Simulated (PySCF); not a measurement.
## A study: Cl3Si, doublet, SMILES `Cl[Si](Cl)Cl`

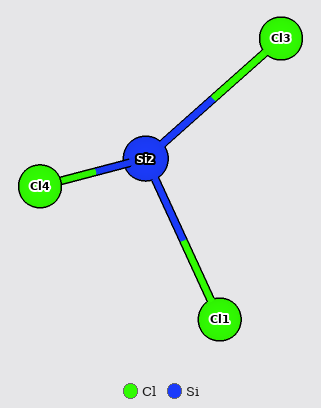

The molecule, with its atoms numbered as below. No frequency check shows the geometry to be a minimum.

Geometry (Å), atoms numbered from 1:

```
Cl1     -0.5053    1.8436    0.1441
Si2      0.0002   -0.0001   -0.5249
Cl3     -1.3440   -1.3593    0.1441
Cl4      1.8492   -0.4842    0.1441
```

## 1. Bonding charge

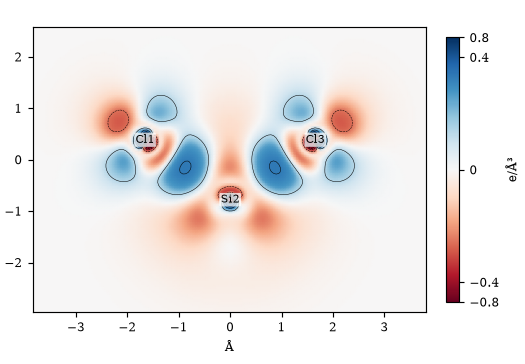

Deformation density (molecule less spherical, spin-averaged free atoms) in the plane of Cl1, Si2 and Cl3; colour scale in e/Å³, logarithmic beyond ±0.1; blue: gain, red: loss.

PySCF calculation, ωB97X/6-311+G**, gas phase; geometry: GFN2-xTB. The stability of the open-shell solution wasn't checked. GFN2-xTB doesn't know the spin state, so this open-shell geometry is rough.

Describe the bonding that the map shows.

Answer. Si2–Cl3 and Cl1–Si2: +0.10 e/Å³ at the bond critical point (bond length 2.02 Å). In all, 0.9 electrons gather in the regions of gain relative to the promolecule. A small or negative value marks a very polar bond, one between electron-rich atoms, whose free-atom densities already overlap strongly, a long bond to a heavier atom, or a closed-shell contact such as a hydrogen bond.

Where do the Hirshfeld charges lie?

Answer. The highest Hirshfeld charge is on Si2 (+0.30 e), the lowest on Cl1, Cl3 and Cl4 (−0.10 e).

## 2. Bond critical points

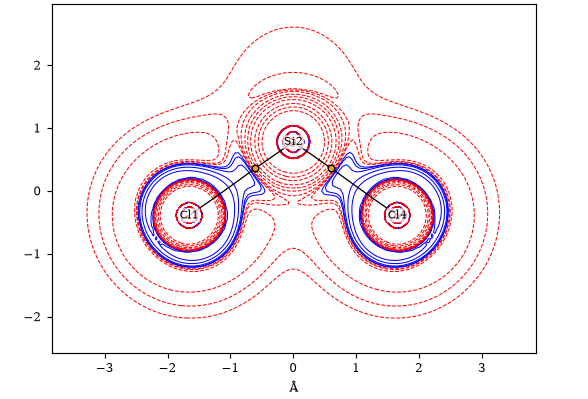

Negative Laplacian of the density (−∇²ρ) in the plane of Cl1, Si2 and Cl4 (solid blue lines positive, dashed red lines negative, contours at ±0.02 to ±8 a.u.), with bond paths and bond critical points (dots).

At which bond critical points in this plane is charge locally concentrated, and at which depleted?

Answer. At none is it concentrated. Depleted (∇²ρ > 0): Si2–Cl4 and Cl1–Si2 (+0.23 a.u., H = −0.063). A positive Laplacian with clearly negative H marks a strongly polar covalent bond, whose critical point lies close to the core of the less electronegative atom.

Where along Si2–Cl4 does the critical point lie?

Answer. 0.74 Å from Si2 and 1.29 Å from Cl4.

## 3. Local ionisation energy

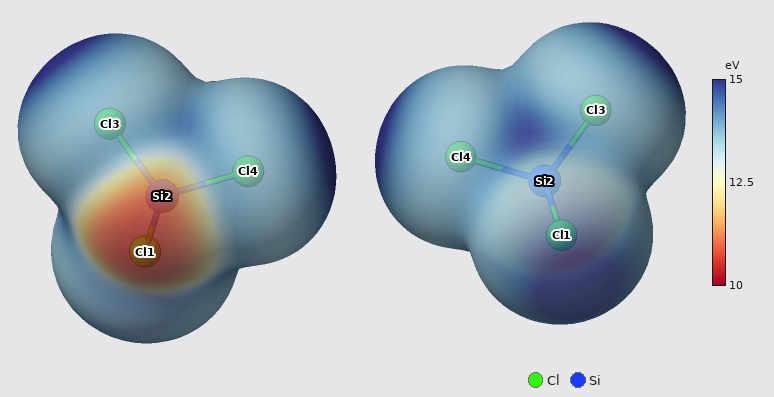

Average local ionisation energy on the surface of electron density 0.001 a.u. (back view left, front view right).

Locate the minima of the map.

Answer. The lowest value is 10.6 eV, 2.3 Å from Si2. Further minima include 13.5 eV, 2.1 Å from Cl1, and at like points elsewhere. For comparison, the highest occupied orbital lies at −9.4 eV.

## 4. Spin density

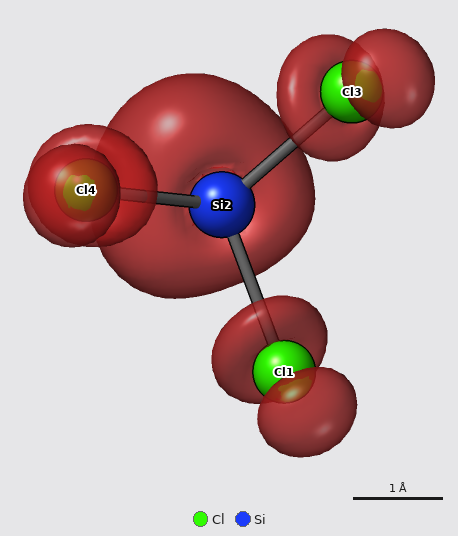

Spin density ρα − ρβ at ±0.02 e/Å³ (red: excess α, blue: excess β).

How is the spin shared among the atoms?

Answer. Hirshfeld spin populations: Si2 +0.66 and Cl1, Cl3 and Cl4 +0.11. ⟨S²⟩ = 0.75, as for a pure state.

## 5. In an electric field

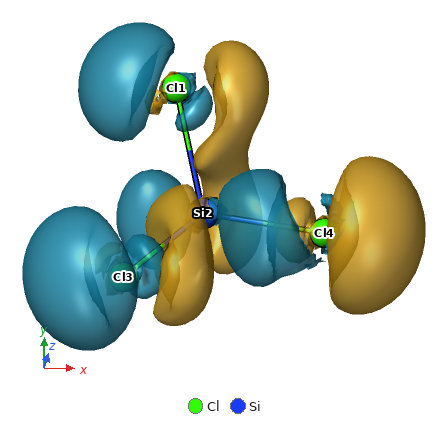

Change of the electron density in a uniform field of 0.21 V/Å, surfaces at ±0.0015 e/Å³ (yellow: gain, teal: loss).

PySCF calculation, CAM-B3LYP/def2-SVPD, gas phase; geometry: GFN2-xTB. The stability of the open-shell solution wasn't checked. GFN2-xTB doesn't know the spin state, so this open-shell geometry is rough.

Along which Cartesian direction does the field point?

Answer. Along −x: electrons gather on the +x side, against the field.

What dipole is induced, and what polarisability does it imply?

Answer. The induced dipole is 0.74 D (along the field); α along this axis, from the fields in both directions, is 73 bohr³ (10.9 Å³).

Which atoms gain and lose the most charge?

Answer. Electrons gather most on Cl4 (Hirshfeld charge changes by −0.024 e) and leave Cl3 most (+0.017 e); 0.058 electrons are displaced in all.

The PySCF runs shown took 12 s and 25 s on 1 thread of Intel(R) Xeon(R) Platinum 8375C CPU @ 2.90GHz (Ice Lake) (shared host).
